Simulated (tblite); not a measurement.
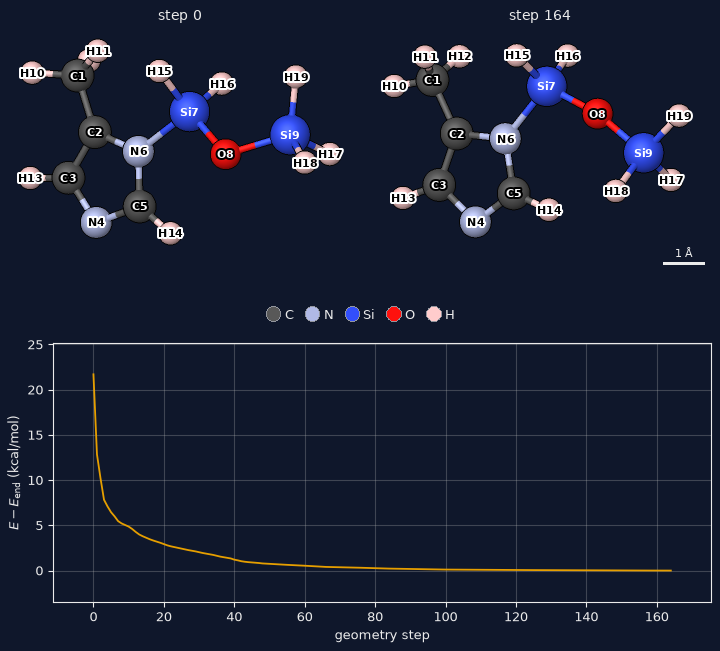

First and last geometry of a relaxation of C$_{4}$H$_{10}$N$_{2}$OSi$_{2}$, with the history of the run. The picture is a ball-and-stick view, seen from a free direction.

All numbers below come from tblite, GFN2-xTB geometry optimisation, gas phase. 

Q: Read the history and describe the run.

A: It converged. Over 164 geometry steps the energy falls by 21.7 kcal/mol. The atom that moves furthest after the best rigid fit is H18 (1.48 Å). Largest moves by element: H 1.48 Å, O 1.13 Å, Si 0.65 Å, N 0.62 Å, C 0.52 Å. Among the contacts that change: Si7–Si9 2.871 → 3.215 Å, Si7–O8 1.700 → 1.604 Å, O8–Si9 1.693 → 1.628 Å, N6–Si7 1.813 → 1.749 Å. Bond angles that change, for instance: Si7–O8–Si9 115.6° → 168.4°, O8–Si9–H19 113.8° → 104.2°, H15–Si7–H16 108.6° → 116.3°. Among other motions, torsion angles change about C1–C2 by about 40°. The run took 1.6 s on 1 thread of Arm Neoverse V1, on a shared host.

```tsv
step	E − E(0), kcal/mol
0	0.00
1	-8.85
2	-11.48
3	-13.87
4	-14.61
5	-15.25
6	-15.70
7	-16.23
8	-16.49
9	-16.66
10	-16.84
18	-18.50
26	-19.37
34	-19.97
42	-20.67
51	-20.97
59	-21.14
67	-21.30
75	-21.38
83	-21.47
91	-21.53
99	-21.59
107	-21.61
115	-21.63
123	-21.64
132	-21.66
140	-21.68
148	-21.69
156	-21.70
164	-21.70
```
